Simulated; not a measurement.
## Molecular dynamics, with input and output: CH₆AlN (part 1 of 2)

- system: CH₆AlN
- method: RKS PBE0/def2-SVP

It belongs to a series of runs on one base structure; here: dynamics from the start. Figures and captions count atoms from 1; the log counts them from 0 in places.

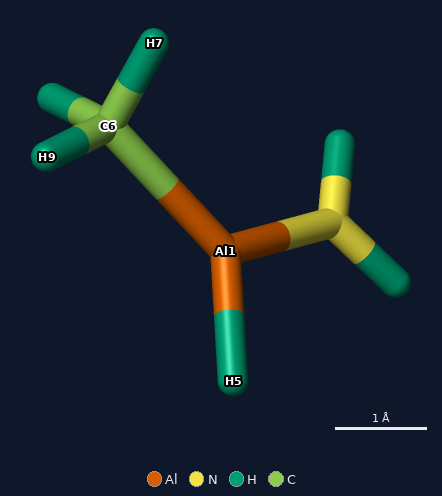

Figure 1. The starting structure (stick view, seen at a tilt; atoms are numbered from 1 in the order of the input). Sticks mark near contacts. Bond lengths as drawn: Al–C 1.96 Å, Al–H 1.59 Å, Al–N 1.78 Å, C–H 1.10 Å and H–N 1.01 Å.

Input:
```yaml
crystal:
  periodic: [false, false, false]
  atoms:
    - { symbol: Al, position_ang: [-0.002364, 0.031525, 0.029185] }
    - { symbol: "N", position_ang: [-0.008738, -0.000162, 1.805232] }
    - { symbol: H, position_ang: [-0.831059, -0.04019, 2.397264] }
    - { symbol: H, position_ang: [0.825524, 0.02377, 2.381724] }
    - { symbol: H, position_ang: [1.431406, 0.097151, -0.658815] }
    - { symbol: C, position_ang: [-1.695307, -0.019652, -0.953241] }
    - { symbol: H, position_ang: [-2.259478, -0.943914, -0.741521] }
    - { symbol: H, position_ang: [-2.351726, 0.821341, -0.672187] }
    - { symbol: H, position_ang: [-1.543959, 0.03013, -2.04334] }
basis:
  gaussian: { orbitals: def2-SVP }
hamiltonian:
  xc: pbe0
md:
  timestep: 0.5
  n_steps: 100
  ensemble: nvt_nose_hoover
  temperature: 400.0
  initial_velocities: maxwell_boltzmann
  seed: 129031
```

Run as:
```bash
dft run input.yaml --threads 1 --pin off --max-ram 2048MiB --backend cpu --events-out ev --progress --plain --runs-dir out
```

The program's output:
```
Engine: dft, aarch64-unknown-linux-gnu
Functional definition: PBE0
  parameter a = 0.25
  parameter kappa = 0.804
  parameter beta = 0.06672455060314922
  exchange = (1 - a)*pbe_x(kappa = kappa, mu = beta*pi^2/3) + a*exact_x
  correlation = pbe_c(beta = beta)
816 factors; integrals over basis functions are off by at most 5.0e-4 eV
mean field evaluation 1: about -9202.6192 eV, gradient 6.7e1 eV
mean field evaluation 2: about -9188.7403 eV, gradient 9.5e1 eV
mean field evaluation 4: about -9212.3554 eV, gradient 5.6e0 eV
mean field evaluation 8: about -9212.4336 eV, gradient 1.7e-2 eV
mean field -9212.43358904 eV, -338.5506899855 hartree, gradient 2.8e-5 eV, S^2 0.000000; 0 other end points of the search recorded, 0 dependent functions left out
the calculation of the forces begins
reference -9212.43361777 eV, -338.5506910414 hartree; 16, 16 occupied and 60, 60 virtual orbitals, 816 factors
md step     0: t =     0.00 fs  T =   400.0 K  F+E_penalty+E_count = -9212.43358904 eV  E_kin = 0.361928 eV  conserved = -9212.07166104 eV  (22 SCF iters)
these checks for a lower state are left out or cut short: starts, cluster_reference, orbital_swaps, neighbouring_geometries, increment
816 factors; integrals over basis functions are off by at most 5.0e-4 eV
mean field evaluation 16: about -9212.4214 eV, gradient 3.9e-3 eV
mean field -9212.42174902 eV, -338.5502548728 hartree, gradient 2.3e-5 eV, S^2 0.000000; 0 other end points of the search recorded, 0 dependent functions left out
the calculation of the forces begins
reference -9212.42177776 eV, -338.5502559289 hartree; 16, 16 occupied and 60, 60 virtual orbitals, 816 factors
md step     1: t =     0.50 fs  T =   387.1 K  F+E_penalty+E_count = -9212.42174902 eV  E_kin = 0.350291 eV  conserved = -9212.07145776 eV  (23 SCF iters)
[... from here on the SCF iterations and repeated set-up lines of each step are left out, up to the last step ...]
md step     2: t =     1.00 fs  T =   353.0 K  F+E_penalty+E_count = -9212.39022711 eV  E_kin = 0.319433 eV  conserved = -9212.07079464 eV  (23 SCF iters)
md step     3: t =     1.50 fs  T =   309.0 K  F+E_penalty+E_count = -9212.34947328 eV  E_kin = 0.279576 eV  conserved = -9212.06990010 eV  (23 SCF iters)
md step     4: t =     2.00 fs  T =   269.9 K  F+E_penalty+E_count = -9212.31334790 eV  E_kin = 0.244197 eV  conserved = -9212.06915906 eV  (23 SCF iters)
md step     5: t =     2.50 fs  T =   248.0 K  F+E_penalty+E_count = -9212.29325298 eV  E_kin = 0.224350 eV  conserved = -9212.06891904 eV  (22 SCF iters)
md step     6: t =     3.00 fs  T =   247.2 K  F+E_penalty+E_count = -9212.29293022 eV  E_kin = 0.223691 eV  conserved = -9212.06926785 eV  (23 SCF iters)
md step     7: t =     3.50 fs  T =   262.1 K  F+E_penalty+E_count = -9212.30713218 eV  E_kin = 0.237197 eV  conserved = -9212.06998057 eV  (23 SCF iters)
md step     8: t =     4.00 fs  T =   281.1 K  F+E_penalty+E_count = -9212.32492308 eV  E_kin = 0.254301 eV  conserved = -9212.07068929 eV  (22 SCF iters)
md step     9: t =     4.50 fs  T =   292.0 K  F+E_penalty+E_count = -9212.33519906 eV  E_kin = 0.264184 eV  conserved = -9212.07110967 eV  (22 SCF iters)
md step    10: t =     5.00 fs  T =   287.5 K  F+E_penalty+E_count = -9212.33111805 eV  E_kin = 0.260098 eV  conserved = -9212.07114581 eV  (22 SCF iters)
md step    11: t =     5.50 fs  T =   266.4 K  F+E_penalty+E_count = -9212.31176754 eV  E_kin = 0.241071 eV  conserved = -9212.07085638 eV  (22 SCF iters)
md step    12: t =     6.00 fs  T =   233.5 K  F+E_penalty+E_count = -9212.28142293 eV  E_kin = 0.211245 eV  conserved = -9212.07037120 eV  (23 SCF iters)
md step    13: t =     6.50 fs  T =   196.7 K  F+E_penalty+E_count = -9212.24757667 eV  E_kin = 0.177970 eV  conserved = -9212.06983305 eV  (22 SCF iters)
md step    14: t =     7.00 fs  T =   165.3 K  F+E_penalty+E_count = -9212.21865124 eV  E_kin = 0.149533 eV  conserved = -9212.06937680 eV  (24 SCF iters)
md step    15: t =     7.50 fs  T =   147.0 K  F+E_penalty+E_count = -9212.20180003 eV  E_kin = 0.132971 eV  conserved = -9212.06911990 eV  (23 SCF iters)
md step    16: t =     8.00 fs  T =   146.1 K  F+E_penalty+E_count = -9212.20102339 eV  E_kin = 0.132209 eV  conserved = -9212.06913930 eV  (22 SCF iters)
md step    17: t =     8.50 fs  T =   162.4 K  F+E_penalty+E_count = -9212.21597789 eV  E_kin = 0.146903 eV  conserved = -9212.06943963 eV  (23 SCF iters)
md step    18: t =     9.00 fs  T =   190.6 K  F+E_penalty+E_count = -9212.24194019 eV  E_kin = 0.172415 eV  conserved = -9212.06994110 eV  (23 SCF iters)
md step    19: t =     9.50 fs  T =   222.2 K  F+E_penalty+E_count = -9212.27107975 eV  E_kin = 0.201055 eV  conserved = -9212.07050503 eV  (23 SCF iters)
md step    20: t =    10.00 fs  T =   247.8 K  F+E_penalty+E_count = -9212.29464721 eV  E_kin = 0.224225 eV  conserved = -9212.07098036 eV  (23 SCF iters)
md step    21: t =    10.50 fs  T =   259.5 K  F+E_penalty+E_count = -9212.30537636 eV  E_kin = 0.234786 eV  conserved = -9212.07123764 eV  (22 SCF iters)
md step    22: t =    11.00 fs  T =   253.2 K  F+E_penalty+E_count = -9212.29955037 eV  E_kin = 0.229108 eV  conserved = -9212.07118319 eV  (22 SCF iters)
md step    23: t =    11.50 fs  T =   230.4 K  F+E_penalty+E_count = -9212.27843697 eV  E_kin = 0.208486 eV  conserved = -9212.07078434 eV  (23 SCF iters)
md step    24: t =    12.00 fs  T =   198.3 K  F+E_penalty+E_count = -9212.24865413 eV  E_kin = 0.179448 eV  conserved = -9212.07012636 eV  (22 SCF iters)
md step    25: t =    12.50 fs  T =   168.2 K  F+E_penalty+E_count = -9212.22066606 eV  E_kin = 0.152215 eV  conserved = -9212.06944920 eV  (23 SCF iters)
md step    26: t =    13.00 fs  T =   151.4 K  F+E_penalty+E_count = -9212.20501520 eV  E_kin = 0.137018 eV  conserved = -9212.06906760 eV  (23 SCF iters)
md step    27: t =    13.50 fs  T =   154.2 K  F+E_penalty+E_count = -9212.20758807 eV  E_kin = 0.139558 eV  conserved = -9212.06917374 eV  (23 SCF iters)
md step    28: t =    14.00 fs  T =   175.0 K  F+E_penalty+E_count = -9212.22677467 eV  E_kin = 0.158310 eV  conserved = -9212.06969208 eV  (23 SCF iters)
md step    29: t =    14.50 fs  T =   205.1 K  F+E_penalty+E_count = -9212.25456706 eV  E_kin = 0.185554 eV  conserved = -9212.07034227 eV  (24 SCF iters)
md step    30: t =    15.00 fs  T =   233.6 K  F+E_penalty+E_count = -9212.28072081 eV  E_kin = 0.211331 eV  conserved = -9212.07084055 eV  (23 SCF iters)
md step    31: t =    15.50 fs  T =   251.6 K  F+E_penalty+E_count = -9212.29710373 eV  E_kin = 0.227649 eV  conserved = -9212.07104491 eV  (23 SCF iters)
md step    32: t =    16.00 fs  T =   255.1 K  F+E_penalty+E_count = -9212.30004614 eV  E_kin = 0.230828 eV  conserved = -9212.07095933 eV  (23 SCF iters)
md step    33: t =    16.50 fs  T =   245.0 K  F+E_penalty+E_count = -9212.29048066 eV  E_kin = 0.221712 eV  conserved = -9212.07066213 eV  (22 SCF iters)
md step    34: t =    17.00 fs  T =   226.2 K  F+E_penalty+E_count = -9212.27283635 eV  E_kin = 0.204631 eV  conserved = -9212.07024650 eV  (23 SCF iters)
md step    35: t =    17.50 fs  T =   205.5 K  F+E_penalty+E_count = -9212.25357533 eV  E_kin = 0.185953 eV  conserved = -9212.06980355 eV  (23 SCF iters)
md step    36: t =    18.00 fs  T =   190.7 K  F+E_penalty+E_count = -9212.23968543 eV  E_kin = 0.172571 eV  conserved = -9212.06942827 eV  (23 SCF iters)
md step    37: t =    18.50 fs  T =   188.3 K  F+E_penalty+E_count = -9212.23710884 eV  E_kin = 0.170338 eV  conserved = -9212.06921710 eV  (22 SCF iters)
md step    38: t =    19.00 fs  T =   201.7 K  F+E_penalty+E_count = -9212.24918587 eV  E_kin = 0.182527 eV  conserved = -9212.06924544 eV  (23 SCF iters)
md step    39: t =    19.50 fs  T =   230.6 K  F+E_penalty+E_count = -9212.27546371 eV  E_kin = 0.208672 eV  conserved = -9212.06953817 eV  (23 SCF iters)
md step    40: t =    20.00 fs  T =   269.9 K  F+E_penalty+E_count = -9212.31132063 eV  E_kin = 0.244208 eV  conserved = -9212.07005041 eV  (23 SCF iters)
md step    41: t =    20.50 fs  T =   310.8 K  F+E_penalty+E_count = -9212.34870613 eV  E_kin = 0.281205 eV  conserved = -9212.07066469 eV  (23 SCF iters)
md step    42: t =    21.00 fs  T =   342.9 K  F+E_penalty+E_count = -9212.37804174 eV  E_kin = 0.310259 eV  conserved = -9212.07120336 eV  (23 SCF iters)
md step    43: t =    21.50 fs  T =   357.3 K  F+E_penalty+E_count = -9212.39104841 eV  E_kin = 0.323282 eV  conserved = -9212.07146594 eV  (23 SCF iters)
md step    44: t =    22.00 fs  T =   349.8 K  F+E_penalty+E_count = -9212.38386093 eV  E_kin = 0.316542 eV  conserved = -9212.07130176 eV  (22 SCF iters)
md step    45: t =    22.50 fs  T =   323.6 K  F+E_penalty+E_count = -9212.35926781 eV  E_kin = 0.292817 eV  conserved = -9212.07070659 eV  (22 SCF iters)
md step    46: t =    23.00 fs  T =   288.7 K  F+E_penalty+E_count = -9212.32663081 eV  E_kin = 0.261251 eV  conserved = -9212.06988608 eV  (22 SCF iters)
md step    47: t =    23.50 fs  T =   258.8 K  F+E_penalty+E_count = -9212.29863276 eV  E_kin = 0.234164 eV  conserved = -9212.06920204 eV  (23 SCF iters)
md step    48: t =    24.00 fs  T =   245.1 K  F+E_penalty+E_count = -9212.28577046 eV  E_kin = 0.221737 eV  conserved = -9212.06898055 eV  (22 SCF iters)
md step    49: t =    24.50 fs  T =   251.2 K  F+E_penalty+E_count = -9212.29145732 eV  E_kin = 0.227313 eV  conserved = -9212.06930648 eV  (22 SCF iters)
md step    50: t =    25.00 fs  T =   272.0 K  F+E_penalty+E_count = -9212.31070938 eV  E_kin = 0.246118 eV  conserved = -9212.06998524 eV  (23 SCF iters)
md step    51: t =    25.50 fs  T =   296.1 K  F+E_penalty+E_count = -9212.33299602 eV  E_kin = 0.267951 eV  conserved = -9212.07069437 eV  (22 SCF iters)
md step    52: t =    26.00 fs  T =   311.5 K  F+E_penalty+E_count = -9212.34711766 eV  E_kin = 0.281876 eV  conserved = -9212.07116814 eV  (22 SCF iters)
md step    53: t =    26.50 fs  T =   309.8 K  F+E_penalty+E_count = -9212.34539271 eV  E_kin = 0.280328 eV  conserved = -9212.07127914 eV  (23 SCF iters)
md step    54: t =    27.00 fs  T =   288.8 K  F+E_penalty+E_count = -9212.32580793 eV  E_kin = 0.261278 eV  conserved = -9212.07102353 eV  (22 SCF iters)
md step    55: t =    27.50 fs  T =   252.5 K  F+E_penalty+E_count = -9212.29220121 eV  E_kin = 0.228468 eV  conserved = -9212.07048454 eV  (22 SCF iters)
md step    56: t =    28.00 fs  T =   210.1 K  F+E_penalty+E_count = -9212.25296549 eV  E_kin = 0.190126 eV  conserved = -9212.06981435 eV  (23 SCF iters)
md step    57: t =    28.50 fs  T =   173.0 K  F+E_penalty+E_count = -9212.21859868 eV  E_kin = 0.156548 eV  conserved = -9212.06921526 eV  (23 SCF iters)
md step    58: t =    29.00 fs  T =   151.3 K  F+E_penalty+E_count = -9212.19848517 eV  E_kin = 0.136928 eV  conserved = -9212.06888601 eV  (23 SCF iters)
md step    59: t =    29.50 fs  T =   150.7 K  F+E_penalty+E_count = -9212.19778855 eV  E_kin = 0.136336 eV  conserved = -9212.06893944 eV  (23 SCF iters)
md step    60: t =    30.00 fs  T =   170.2 K  F+E_penalty+E_count = -9212.21570258 eV  E_kin = 0.154016 eV  conserved = -9212.06934652 eV  (23 SCF iters)
md step    61: t =    30.50 fs  T =   203.1 K  F+E_penalty+E_count = -9212.24588337 eV  E_kin = 0.183794 eV  conserved = -9212.06995566 eV  (24 SCF iters)
md step    62: t =    31.00 fs  T =   239.1 K  F+E_penalty+E_count = -9212.27878019 eV  E_kin = 0.216324 eV  conserved = -9212.07057168 eV  (23 SCF iters)
md step    63: t =    31.50 fs  T =   267.5 K  F+E_penalty+E_count = -9212.30469763 eV  E_kin = 0.242072 eV  conserved = -9212.07103104 eV  (23 SCF iters)
md step    64: t =    32.00 fs  T =   280.6 K  F+E_penalty+E_count = -9212.31643780 eV  E_kin = 0.253933 eV  conserved = -9212.07122923 eV  (23 SCF iters)
md step    65: t =    32.50 fs  T =   275.2 K  F+E_penalty+E_count = -9212.31103024 eV  E_kin = 0.248969 eV  conserved = -9212.07111361 eV  (23 SCF iters)
md step    66: t =    33.00 fs  T =   253.4 K  F+E_penalty+E_count = -9212.29056431 eV  E_kin = 0.229247 eV  conserved = -9212.07068592 eV  (23 SCF iters)
md step    67: t =    33.50 fs  T =   222.9 K  F+E_penalty+E_count = -9212.26204621 eV  E_kin = 0.201667 eV  conserved = -9212.07003623 eV  (22 SCF iters)
md step    68: t =    34.00 fs  T =   194.9 K  F+E_penalty+E_count = -9212.23581871 eV  E_kin = 0.176360 eV  conserved = -9212.06937452 eV  (22 SCF iters)
md step    69: t =    34.50 fs  T =   180.6 K  F+E_penalty+E_count = -9212.22220506 eV  E_kin = 0.163372 eV  conserved = -9212.06898530 eV  (23 SCF iters)
md step    70: t =    35.00 fs  T =   186.2 K  F+E_penalty+E_count = -9212.22717347 eV  E_kin = 0.168483 eV  conserved = -9212.06907864 eV  (23 SCF iters)
md step    71: t =    35.50 fs  T =   210.3 K  F+E_penalty+E_count = -9212.24923661 eV  E_kin = 0.190250 eV  conserved = -9212.06963504 eV  (23 SCF iters)
md step    72: t =    36.00 fs  T =   243.5 K  F+E_penalty+E_count = -9212.27979312 eV  E_kin = 0.220351 eV  conserved = -9212.07039442 eV  (24 SCF iters)
md step    73: t =    36.50 fs  T =   273.3 K  F+E_penalty+E_count = -9212.30703819 eV  E_kin = 0.247327 eV  conserved = -9212.07101381 eV  (23 SCF iters)
md step    74: t =    37.00 fs  T =   289.1 K  F+E_penalty+E_count = -9212.32116374 eV  E_kin = 0.261595 eV  conserved = -9212.07125731 eV  (22 SCF iters)
md step    75: t =    37.50 fs  T =   286.3 K  F+E_penalty+E_count = -9212.31804267 eV  E_kin = 0.259048 eV  conserved = -9212.07108253 eV  (22 SCF iters)
md step    76: t =    38.00 fs  T =   267.3 K  F+E_penalty+E_count = -9212.30001740 eV  E_kin = 0.241885 eV  conserved = -9212.07060935 eV  (22 SCF iters)
md step    77: t =    38.50 fs  T =   239.8 K  F+E_penalty+E_count = -9212.27416200 eV  E_kin = 0.216965 eV  conserved = -9212.07003407 eV  (22 SCF iters)
md step    78: t =    39.00 fs  T =   213.2 K  F+E_penalty+E_count = -9212.24928117 eV  E_kin = 0.192898 eV  conserved = -9212.06954715 eV  (23 SCF iters)
md step    79: t =    39.50 fs  T =   195.8 K  F+E_penalty+E_count = -9212.23293314 eV  E_kin = 0.177120 eV  conserved = -9212.06927607 eV  (24 SCF iters)
md step    80: t =    40.00 fs  T =   192.2 K  F+E_penalty+E_count = -9212.22939931 eV  E_kin = 0.173894 eV  conserved = -9212.06925761 eV  (23 SCF iters)
md step    81: t =    40.50 fs  T =   203.0 K  F+E_penalty+E_count = -9212.23904863 eV  E_kin = 0.183655 eV  conserved = -9212.06944531 eV  (23 SCF iters)
md step    82: t =    41.00 fs  T =   225.0 K  F+E_penalty+E_count = -9212.25899048 eV  E_kin = 0.203622 eV  conserved = -9212.06975008 eV  (23 SCF iters)
md step    83: t =    41.50 fs  T =   253.2 K  F+E_penalty+E_count = -9212.28441598 eV  E_kin = 0.229083 eV  conserved = -9212.07008881 eV  (24 SCF iters)
md step    84: t =    42.00 fs  T =   281.5 K  F+E_penalty+E_count = -9212.30990914 eV  E_kin = 0.254681 eV  conserved = -9212.07040759 eV  (23 SCF iters)
md step    85: t =    42.50 fs  T =   304.3 K  F+E_penalty+E_count = -9212.33036769 eV  E_kin = 0.275346 eV  conserved = -9212.07066923 eV  (23 SCF iters)
md step    86: t =    43.00 fs  T =   317.2 K  F+E_penalty+E_count = -9212.34168160 eV  E_kin = 0.287004 eV  conserved = -9212.07082598 eV  (23 SCF iters)
md step    87: t =    43.50 fs  T =   317.6 K  F+E_penalty+E_count = -9212.34152887 eV  E_kin = 0.287383 eV  conserved = -9212.07081060 eV  (22 SCF iters)
md step    88: t =    44.00 fs  T =   306.1 K  F+E_penalty+E_count = -9212.33038418 eV  E_kin = 0.276993 eV  conserved = -9212.07056716 eV  (23 SCF iters)
md step    89: t =    44.50 fs  T =   287.1 K  F+E_penalty+E_count = -9212.31226321 eV  E_kin = 0.259814 eV  conserved = -9212.07011489 eV  (23 SCF iters)
md step    90: t =    45.00 fs  T =   268.4 K  F+E_penalty+E_count = -9212.29428508 eV  E_kin = 0.242816 eV  conserved = -9212.06959794 eV  (23 SCF iters)
md step    91: t =    45.50 fs  T =   258.3 K  F+E_penalty+E_count = -9212.28439208 eV  E_kin = 0.233710 eV  conserved = -9212.06925483 eV  (22 SCF iters)
```

The PBE0/def2-SVP dynamics run behind this (9 atoms in its input) took 3.5 min of wall time on one thread of Arm Neoverse V1, with a peak memory of 0.12 GiB. The host was shared, so the time is rough. The program was a development build.
